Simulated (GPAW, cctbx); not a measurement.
# CuI: does the functional change the density? PBE, LDA and r²SCAN

CuI (space group P6₃mc, No. 186), a = 4.318 Å and c = 7.065 Å. The same cell was run with PBE, LDA and r²SCAN in GPAW, and the bars show how far three structure factors of the conventional cell lie from those by PBE. The geometry is the one relaxed with PBE. Core electrons are frozen as in free atoms, for r²SCAN as in those by PBE.

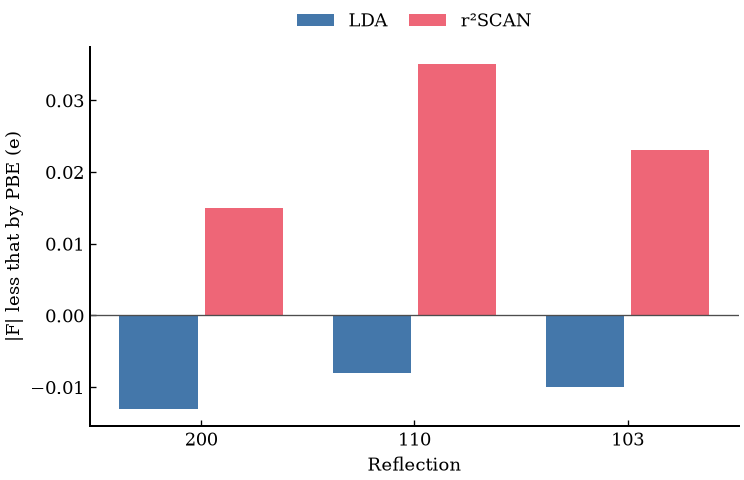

| functional | F(200) (e) | F(110) (e) | F(103) (e) |
| --- | --- | --- | --- |
| PBE | 59.044 | 125.022 | 98.254 |
| LDA | 59.031 | 125.014 | 98.244 |
| r²SCAN | 59.059 | 125.057 | 98.277 |

The largest difference is 0.035 e, by r²SCAN on 110. For comparison, bonding itself changes |F| of 110 by −0.239 e with PBE, so the choice of functional is a small correction to it. CuI normally takes another structure (F4̄3m).

Values given without a source come from calculations.

Wall times of the underlying runs (CuI), on shared hosts:

| program | run | level | atoms | k-mesh | cutoff | hardware | runs | wall time |
| --- | --- | --- | --- | --- | --- | --- | --- | --- |
| GPAW | SCF and density | PBE | 4 | 5×5×3 | 450 eV | 4 MPI ranks of Arm Neoverse N1 | 1 | 13 s |
| cctbx | structure factors | – | – | – | – | 1 thread of Arm Neoverse N1 | 3 | 0.41 to 0.44 s each |
| GPAW | SCF and density | LDA | 4 | 5×5×3 | 450 eV | 4 MPI ranks of Arm Neoverse N1 | 1 | 12 s |
| GPAW | SCF and density | r2SCAN | 4 | 5×5×3 | 450 eV | 4 MPI ranks of Arm Neoverse N1 | 1 | 38 s |

Each time is that of one step. Some steps read the files of earlier runs, which need not all be listed here.
